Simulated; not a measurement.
C3H9N6Ti (Ti(fmdH)3) (doublet)

Input file:

```
crystal:
  periodic: [false, false, false]
  atoms:
    - {symbol: Ti, position_ang: [-0.160916, -0.001158, -0.160915]}
    - {symbol: N, position_ang: [0.337620, -0.038021, 1.908247]}
    - {symbol: C, position_ang: [1.632219, 0.004469, 1.632750]}
    - {symbol: N, position_ang: [1.908086, 0.043448, 0.338195]}
    - {symbol: H, position_ang: [0.075182, -0.088548, 2.885676]}
    - {symbol: H, position_ang: [2.416468, 0.008098, 2.417380]}
    - {symbol: H, position_ang: [2.885308, 0.098906, 0.075964]}
    - {symbol: N, position_ang: [-2.138998, 0.600966, 0.063275]}
    - {symbol: C, position_ang: [-1.757663, 1.875387, 0.160046]}
    - {symbol: N, position_ang: [-0.515993, 2.122180, -0.204265]}
    - {symbol: H, position_ang: [-3.079416, 0.382862, 0.374079]}
    - {symbol: H, position_ang: [-2.429938, 2.659130, 0.569697]}
    - {symbol: H, position_ang: [-0.169962, 3.050906, 0.015656]}
    - {symbol: N, position_ang: [-0.197652, -2.125407, -0.511932]}
    - {symbol: C, position_ang: [0.163835, -1.880101, -1.754727]}
    - {symbol: N, position_ang: [0.063211, -0.606606, -2.138088]}
    - {symbol: H, position_ang: [0.025367, -3.052810, -0.164333]}
    - {symbol: H, position_ang: [0.573732, -2.664247, -2.426464]}
    - {symbol: H, position_ang: [0.369520, -0.389433, -3.080221]}
basis:
  gaussian: {orbitals: def2-TZVP, initial_orbitals: start.molden}
magnetization: {spin_polarized: true, initial_magnetization: 1}
hamiltonian: {xc: pbe0, dispersion: d4}
scf: {omitted_lower_state_checks: [starts]}
output: {orbitals: {seedname: orbitals}}
```

Run with:

```sh
dft run in.yaml --threads 4 --pin off --events-out ev --progress --plain --max-ram 6963MiB
```

Geometry: r2SCAN-D4/def2-SVP.

Computed with UKS PBE0-D4/def2-TZVP.

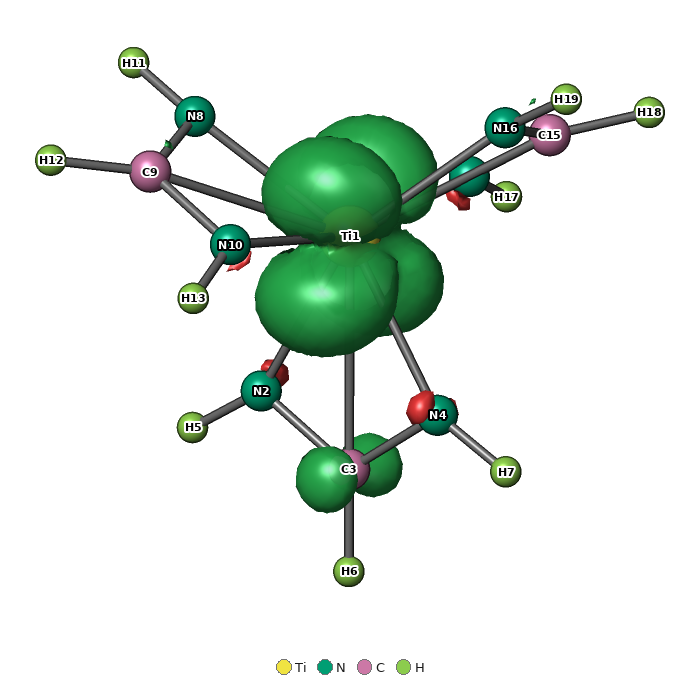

Figure 1. Isosurfaces of the spin density at +0.03 (green) and −0.03 e/Å³ (red), seen at a tilt.

> Describe the spin distribution.

The unpaired spin (1 electron) lies mostly on Ti1 (about 0.9), in electrons by Hirshfeld's partition.

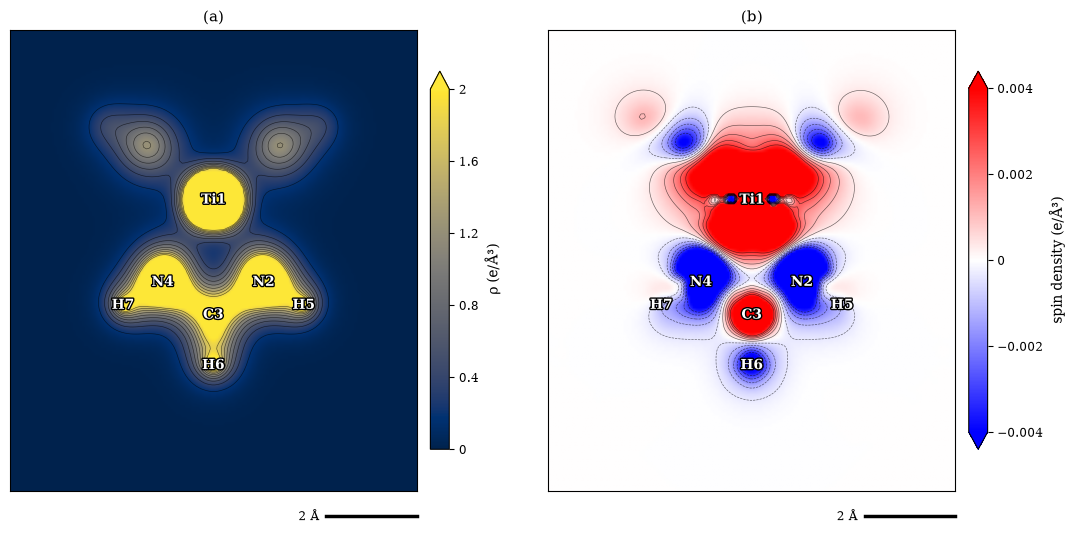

Figure 2. (a) electron density; (b) spin density (α minus β) on the plane of atoms Ti1, C3 and N4.

> Interpret the plot.

The section cuts through Ti, N, C and H sites. C–N (1.32 Å): ρ at the midpoint is about 2.5 e/Å³. N–H (1.01 Å): ρ is about 2.9 e/Å³ halfway. Ti–N (2.13 Å): ρ is about 0.48 e/Å³ halfway. C–Ti (2.54 Å): the density is about 0.26 e/Å³ at the midpoint. C–H (1.11 Å): ρ at the midpoint is about 2 e/Å³.

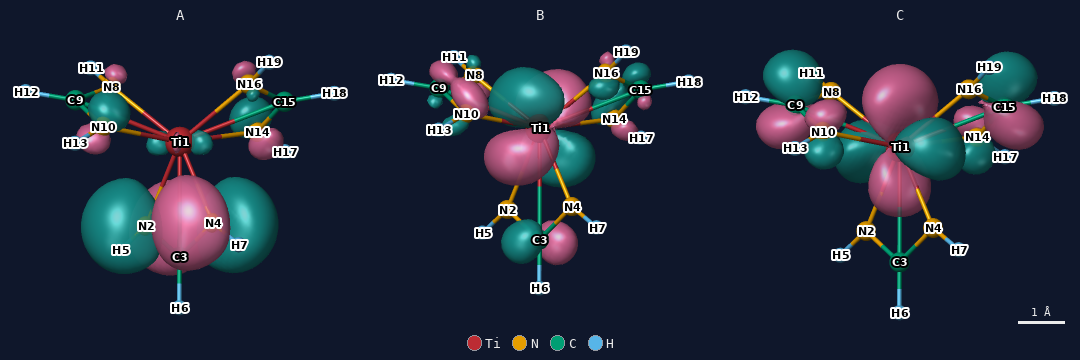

Figure 3. Three frontier orbitals at ±0.1 Å⁻³ᐟ² (teal and pink are the two phases), in no order.

> Which picture is the HOMO−1, the HOMO and the LUMO? All are α orbitals.

A is the HOMO−1 (α) (−6.06 eV). Its weight (Hirshfeld) is mainly on N2 (about 35 %), N4 (about 35 %) and C3 (about 10 %); largely a combination of lone pairs on N2 and N4. B is the HOMO (α) (−4.46 eV). It lies mainly on Ti1 (about 75 %). C is the LUMO (α) (−0.63 eV). It lies mainly on Ti1 (about 65 %), C15 (about 5 %) and C9 (about 5 %).

> What is the gap between the highest occupied and lowest empty α orbitals?

3.83 eV between the orbital energies.

Time and hardware: the PBE0-D4/def2-TZVP single point behind this (19 atoms in its input) took 1.8 min of wall time on 4 threads of Arm Neoverse V2. The host was shared, so the time is rough. The program was a development build.
